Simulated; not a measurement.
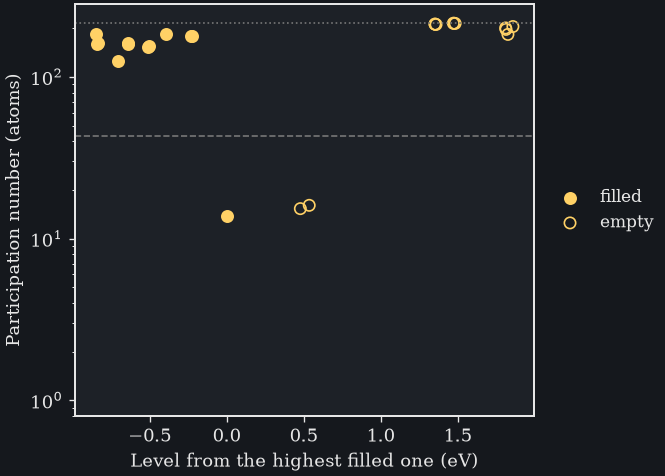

Levels near the gap of a 216-atom cell against the number of atoms over which each spreads (dotted: all atoms; dashed: a fifth of them). Host Si with Ag on a site of Si.

The material is Si$_{215}$Ag (defect cell), 216 atoms in the cell, cell charge +1 e.

DFT, HSE06, PAW, plane waves, one k point, (0.25, 0.25, 0.25), 420 eV cutoff.

Q: Which of these levels are localised (under the dashed line)?

A: 3 of the 24 levels shown spread over less than a fifth of the cell: 0.00 eV (filled, over about 14 atoms, mostly Si), 0.48 eV (empty, over about 15 atoms, mostly Si) and 0.54 eV (empty, over about 16 atoms, mostly Si).

Q: How far apart are the highest filled and the lowest empty level?

A: The lowest empty level lies 0.48 eV above the highest filled one.

One k point in a finite cell, so levels carry errors of tenths of an eV.

Timing: the HSE06 single point behind this (216 atoms in its input) took 5.6 min of wall time on one NVIDIA GB300 GPU, with 8 threads of Arm Neoverse V2. The host was shared, and the program was a development build.
